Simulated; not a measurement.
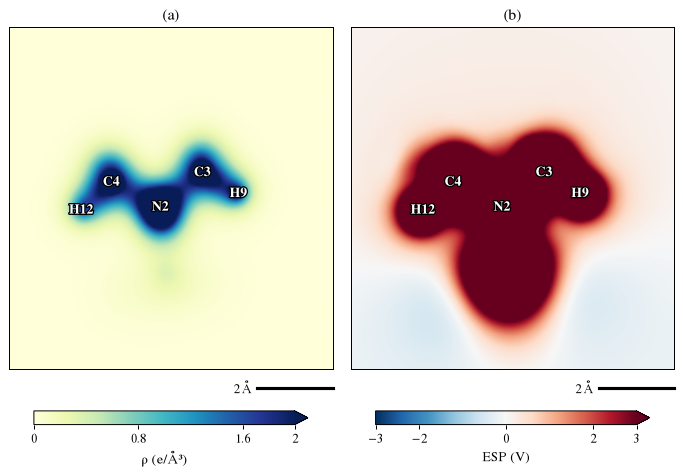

The picture shows: C₂H₁₀AlN. (a) total electron density; (b) electrostatic potential on the plane of atoms N2, C3 and H9.

A transition-state structure; geometry: PBE0-D4/def2-TZVP.

Method: RKS PBE0-D4/def2-TZVPP.

The calculation's input:

```
crystal:
  periodic: [false, false, false]
  atoms:
    - {symbol: Al, position_ang: [-1.299737, 0.933677, 0.716792]}
    - {symbol: N, position_ang: [0.103894, -0.074192, -0.058456]}
    - {symbol: C, position_ang: [0.632028, -1.248952, 0.597793]}
    - {symbol: C, position_ang: [0.346153, -0.053581, -1.483370]}
    - {symbol: H, position_ang: [-2.159430, 1.777294, -0.313851]}
    - {symbol: H, position_ang: [-1.826298, 0.379904, 2.105504]}
    - {symbol: H, position_ang: [0.461002, 1.170946, 0.610158]}
    - {symbol: H, position_ang: [0.176619, 1.957293, 1.105463]}
    - {symbol: H, position_ang: [0.502185, -1.170324, 1.679588]}
    - {symbol: H, position_ang: [0.124816, -2.166108, 0.269241]}
    - {symbol: H, position_ang: [1.702736, -1.371534, 0.392666]}
    - {symbol: H, position_ang: [0.005345, 0.892287, -1.912678]}
    - {symbol: H, position_ang: [-0.185057, -0.864220, -2.002373]}
    - {symbol: H, position_ang: [1.415746, -0.162491, -1.706479]}
basis:
  gaussian: {orbitals: def2-TZVPP}
hamiltonian: {xc: pbe0, dispersion: d4}
output: {orbitals: {seedname: orbitals}}
```

Command:

```sh
dft run in.yaml --threads 4 --pin off --events-out ev --progress --plain --max-ram 9574MiB
```

What does the map show?

Answer. Atoms in the plane: N, C and H.
C–N (1.45 Å): the density is about 1.9 e/Å³ at the midpoint.
C–H (1.09 Å): ρ at the midpoint is about 2 e/Å³.
Outside the dense part of the molecule the potential is most negative (−0.5 V) near H5, which lies off the plane.

Timing: the PBE0-D4/def2-TZVPP run behind this (14 atoms in its input) needed 4.1 s (wall time) on 4 threads of Arm Neoverse V1. The host was shared, so the time is rough. The program was a development build.
